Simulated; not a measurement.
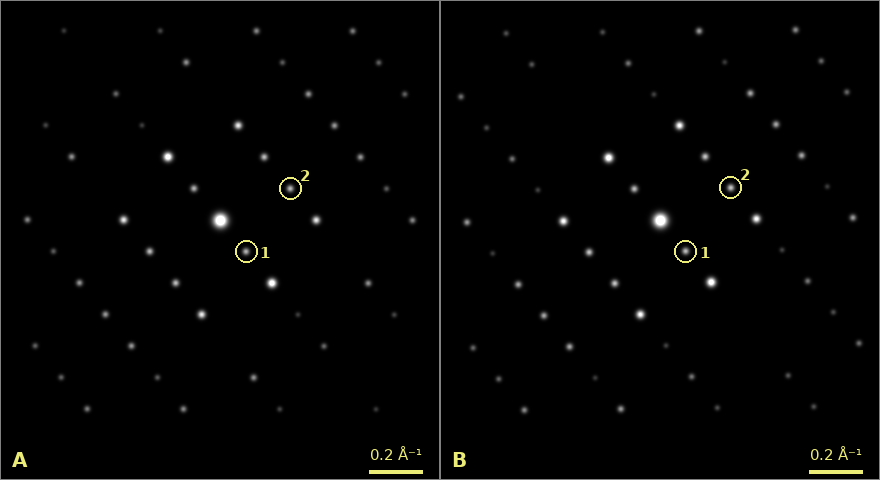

Kinematic electron diffraction patterns (120 kV, B = 0.5 Å², same scale) along [111] of the run's own cell, for the start and the end of one relaxation of KAl2 with DFT PBE, scalar-relativistic, plane waves, PAW. k mesh 8×8×8. The start is a generated model structure, and the relaxation ends in the nearest stationary point of its symmetry, not necessarily the ground state. Spot 1 is -1 1 0 and spot 2 is -1 0 1 in both.

Start structure:

```
K Al
1.0
     2.33308   -6.48096    0.00000
     2.33308    6.48096    0.00000
     0.00000    0.00000    5.54864
K Al
2 4
Direct
  0.22367 0.77633 0.75000
  0.77633 0.22367 0.25000
  0.04045 0.95955 0.25000
  0.95955 0.04045 0.75000
  0.50000 0.50000 0.00000
  0.50000 0.50000 0.50000
```

Which pattern belongs to the start structure, and which to the relaxed one?

A is the start: its cell gives d(1) = 6.481 Å, d(2) = 3.443 Å and an angle of 74.6°. B is the relaxed structure, with d(1) = 6.574 Å (+1.4 %), d(2) = 3.404 Å (-1.1 %) and 75.0°.

Name reflections whose intensity changes strongly on relaxation.

4 -4 0 fades out of sight.

What did the relaxation do to the structure and the energy?

The volume changed by -0.4 % to 27.86 Å³ an atom; with the mean shift removed, the atoms moved by up to 0.16 Å relative to the cell; the space group stayed Cmcm (No. 63); the free energy fell by 4.5 meV an atom. Relaxed cell: a = 6.952 Å, b = 6.952 Å, c = 5.619 Å, α = 90.00°, β = 90.00°, γ = 142.01°.

Time and hardware: the PBE cell relaxation behind this (6 atoms in its input) took 2.7 min of wall time on one thread of Arm Neoverse V1, with a peak memory of 0.61 GiB. The command was `dft run input.yaml --threads 1 --pin off --max-ram 2560MiB --backend cpu --events-out ev --progress --plain --runs-dir out`. The host was shared, so the time is rough. The program was a development build.
